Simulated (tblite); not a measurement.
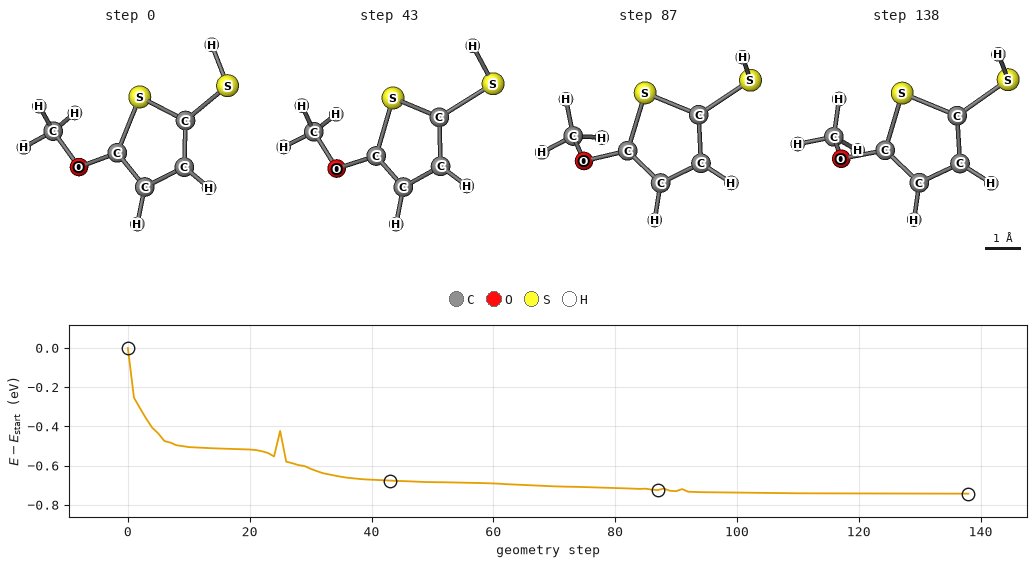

Frames of a relaxation of C₅H₆OS₂ (charge −1, multiplicity 2), marked on the history of the run. A ball-and-stick model, seen from a free direction.

These are results of tblite, GFN2-xTB geometry optimisation, gas phase, not measurements. 

> Describe the path.

An H atom moves most after the best rigid fit: 1.09 Å. By element the largest moves are H 1.09 Å, S 0.70 Å, O 0.70 Å, C 0.43 Å. Among the contacts that change: C–S 1.716 → 1.790 Å, C–C 1.340 → 1.402 Å, C–C 1.433 → 1.375 Å, C–S 1.778 → 1.812 Å. Bond angles that change, for instance: O–C–S 130.3° → 120.8°, O–C–C 118.9° → 127.1°, C–C–S 114.7° → 108.8°. Among other motions, torsion angles change about C–O by about 60°. The energy falls by 0.743 eV in 138 geometry steps. From step 0 to 43: an S atom moves most (0.60 Å), energy −0.676 eV. From step 43 to 87: H atoms move most (0.70 Å), energy −0.048 eV. From step 87 to 138: an H atom moves most (0.42 Å), energy −0.019 eV.

| step | E − E(0), eV |
| --- | --- |
| 0 | 0.0000 |
| 1 | -0.2530 |
| 2 | -0.3071 |
| 3 | -0.3596 |
| 4 | -0.4064 |
| 5 | -0.4357 |
| 6 | -0.4743 |
| 7 | -0.4824 |
| 8 | -0.4959 |
| 9 | -0.5001 |
| 10 | -0.5051 |
| 17 | -0.5140 |
| 23 | -0.5351 |
| 30 | -0.6157 |
| 37 | -0.6644 |
| 44 | -0.6773 |
| 50 | -0.6837 |
| 57 | -0.6876 |
| 64 | -0.6971 |
| 71 | -0.7063 |
| 77 | -0.7108 |
| 84 | -0.7182 |
| 91 | -0.7192 |
| 98 | -0.7362 |
| 104 | -0.7385 |
| 111 | -0.7409 |
| 118 | -0.7413 |
| 125 | -0.7418 |
| 131 | -0.7421 |
| 138 | -0.7426 |

A run of the GFN2-xTB geometry optimisation behind this (14 atoms in its input) needed 0.81 s on one thread of Arm Neoverse V2, with a peak memory of 0.18 GiB. The host was shared, so the time is rough.
